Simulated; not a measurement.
# BH7N2O: the cost of one run

Program: an electronic-structure code. Level of theory: RHF/6-31G*. These are calculated values, not measurements.

**1. Starting point**

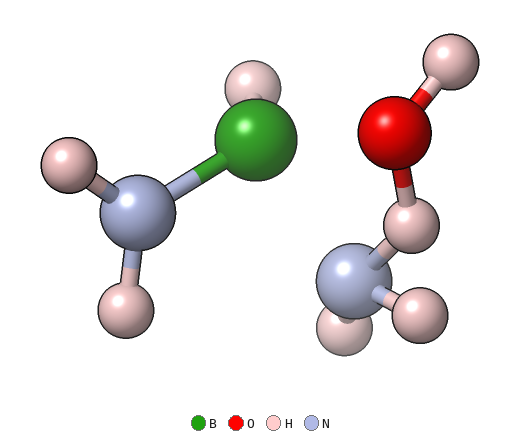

The starting structure, seen from a chosen angle (boron green, oxygen red, hydrogen pink, nitrogen light blue).

Structure file:

```xyz
11

B     0.0000    0.0000    0.0000
O     0.0000    0.0000    1.7600
H    -0.9095   -0.2814    2.0971
N     1.3423    0.0000   -0.7750
H     1.8089   -0.9179   -1.0268
H     1.7937    0.9179   -1.0532
H    -1.0305    0.0000   -0.5950
N     0.0829    1.7537    0.5833
H     0.4765    1.9752    1.5423
H    -0.2631    2.5370   -0.0414
H     0.0529    1.1189    1.5507
```

**2. Pulling towards end A**

Springs on the bonds that form and break draw the guess towards this end; the thresholds are loose.

The input, input.yaml:

```yaml
crystal:
  periodic: [false, false, false]
  atoms:
    - { symbol: B, position_ang: [0.0, 0.0, 0.0] }
    - { symbol: O, position_ang: [0.0, 0.0, 1.76] }
    - { symbol: H, position_ang: [-0.9095, -0.2814, 2.0971] }
    - { symbol: "N", position_ang: [1.3423, 0.0, -0.775] }
    - { symbol: H, position_ang: [1.8089, -0.9179, -1.0268] }
    - { symbol: H, position_ang: [1.7937, 0.9179, -1.0532] }
    - { symbol: H, position_ang: [-1.0305, 0.0, -0.595] }
    - { symbol: "N", position_ang: [0.0829, 1.7537, 0.5833] }
    - { symbol: H, position_ang: [0.4765, 1.9752, 1.5423] }
    - { symbol: H, position_ang: [-0.2631, 2.537, -0.0414] }
    - { symbol: H, position_ang: [0.0529, 1.1189, 1.5507] }
basis:
  gaussian: { orbitals: "6-31G*" }
hamiltonian:
  xc: hf
relax:
  f_tol: 0.15
  max_steps: 25
  restrain:
    - { distance: [0, 7], at: 2.75, k: 30.0 }
    - { distance: [10, 1], at: 2.21, k: 30.0 }
    - { distance: [0, 1], at: 1.41, k: 30.0 }
    - { distance: [10, 7], at: 1.06, k: 30.0 }
```

Launch:

```console
dft run input.yaml --threads 1 --pin off --max-ram 2048MiB --backend cpu --events-out ev --progress --plain --runs-dir out
```

Q: Estimate wall time and peak memory on 1 thread of Arm Neoverse V1, shared host.

About 34 s, with a peak of 0.15 GiB.
